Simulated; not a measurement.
# A vibronic line shape

A model of a colour centre with displaced harmonic modes; the modes are chosen for illustration and stand for no material. The left panel shows two vibrations and how strongly an electronic transition excites each, the right one the spectrum that follows, at 4 K, 150 K and 300 K. The transition without any vibration lies at 2.756 eV (dashed).

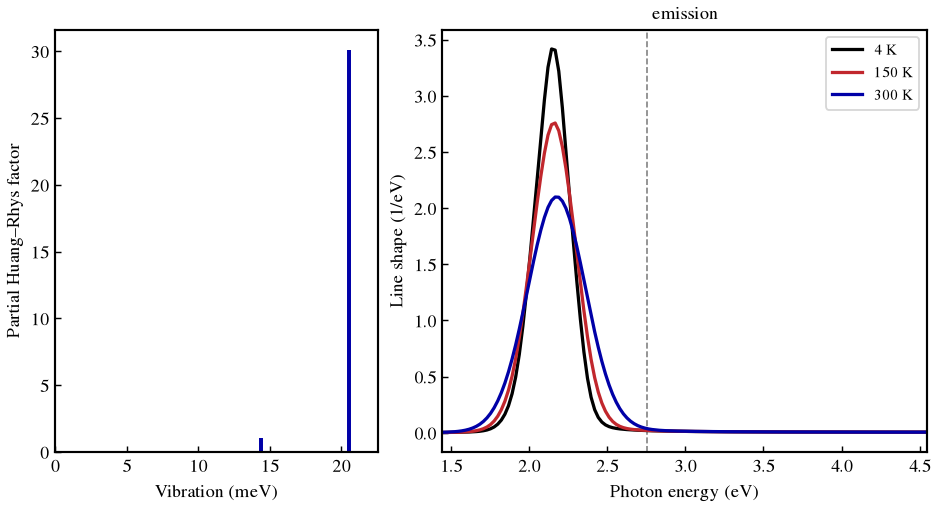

The Huang–Rhys factors add up to 31.14, the mean number of quanta that the transition leaves behind at low temperature. The mode at 20.5 meV carries the largest part of the relaxation energy, which is 0.63 eV in all. At absolute zero the zero-phonon line has a share exp(−31.14) = 3.0 × 10⁻¹⁴ of the line shape, before the factor of the photon energy that emission and absorption add, so the spectrum is all sideband. From 4 K to 300 K the emission's width at half height goes from 253 to 414 meV.

Values given without a source come from calculations.

Cost of the run (sum-sidebands (post-processing)): 0.97 s of wall time on 1 thread of Arm Neoverse N1, shared host.
